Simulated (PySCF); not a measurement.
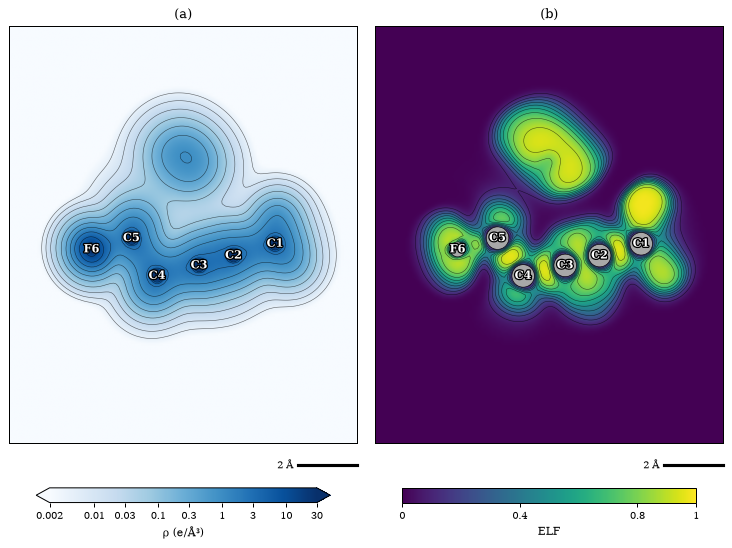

Figure 1: C7H13FSSi (SMILES CC#CC[C@H](F)[SiH2]SCC). (a) total electron density; (b) electron localisation function on the plane of atoms C3, C4 and C5. Grey discs cover the atomic cores in the ELF map.

Geometry: GFN2-xTB.

Method: PBE0/pcSseg-1, SCF density, gas phase, non-relativistic in PySCF.

Input

```
{"job": {"kind": "nmr", "xc": "PBE0", "basis": "pcSseg-1"}, "charge": 0, "multiplicity": 1}
C     -2.914999     1.218862    -1.349496
C     -2.553589     0.150517    -0.444623
C     -2.253449    -0.735027     0.305492
C     -1.852744    -1.816910     1.182912
C     -0.423753    -2.251871     0.861135
F     -0.044592    -3.222348     1.783827
Si     0.846460    -0.824134     0.961526
S      1.093167    -0.052750    -1.013878
C      1.910478     1.545646    -0.652643
C      3.332710     1.377793    -0.159646
H     -2.742959     2.186294    -0.878021
H     -2.307685     1.151652    -2.251787
H     -3.967503     1.140524    -1.621195
H     -2.537151    -2.663612     1.067943
H     -1.893588    -1.485447     2.225172
H     -0.395501    -2.750063    -0.114725
H      0.353643     0.254422     1.815825
H      2.099210    -1.372862     1.476973
H      1.890374     2.086165    -1.597540
H      1.294426     2.072026     0.074578
H      3.800506     2.353671    -0.043126
H      3.349973     0.867310     0.800614
H      3.911814     0.797125    -0.873361
```

Run with:

```sh
OMP_NUM_THREADS=1 python probes_run.py task.json out
```

Q: Describe what can be read from this map.

A: Atoms in the plane: C and F.
C–C (1.20 Å): ρ at the midpoint is about 2.7 e/Å³; the ELF peaks at about 0.80 between the atoms (a short, multiple covalent bond).
C–F (1.39 Å): the density is about 2 e/Å³ at the midpoint, with its minimum of 1.6 e/Å³ about 0.5 Å from C; the ELF peaks at about 0.85 between the atoms: a shared but strongly polarised pair.
The ELF also peaks beside F6 and S8, away from the bonds: lone-pair regions.

The PBE0/pcSseg-1 NMR shielding run behind this (23 atoms in its input) took 70 s of wall time on one thread of Intel Xeon 6975P-C, with a peak memory of 1.1 GiB. The host was shared with other jobs.
